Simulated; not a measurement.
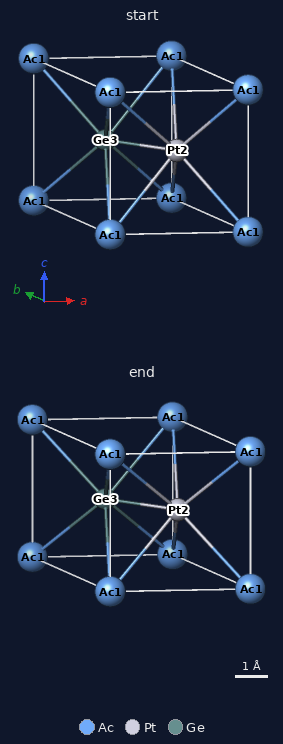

The structure of a crystal of AcGePt (built on the BaPtSb type) (coarse preliminary run) before (top) and after (bottom) a relaxation, at one scale.

A ball-and-stick model of the cell of the calculation, seen from a free direction.

Level of theory: DFT PBEsol, scalar-relativistic, plane waves, PAW. Set-up: plane-wave cutoff 600 eV; k-point mesh 6 × 6 × 4; occupations gaussian; smearing width 0.05 eV; no spin polarisation; cell relaxed at fixed volume; force threshold 0.04 eV/Å; at most 40 steps.

### What changed between the two?

Over 2 accepted moves (4 points after the start) the energy falls by 9.9 meV per atom. All forces vanish by symmetry, so only the cell relaxes. The pressure goes from −8.46 to −9.07 GPa. The line search rejected the trial step at point 2 of the run. At 1 point the geometry stayed and the basis and grid were re-selected for the new cell (energy shift of less than 0.05 meV per atom at most each time). The atoms keep their places relative to the cell (all moves are under 0.005 Å). The drawn cell changes at constant volume: a = b 4.431 → 4.508 Å (+1.7 %), c 4.772 → 4.610 Å (−3.4 %). Among the contacts that change: Pt2–Ge3 2.558 → 2.603 Å, Ac1–Ge3 3.498 → 3.477 Å, Ac1–Pt2 3.498 → 3.477 Å. The space group stays P-6m2 (No. 187).

The PBEsol fixed-volume relaxation behind this (3 atoms in its input) took 52 s of wall time on 4 threads (processor not recorded). The program was a development build.
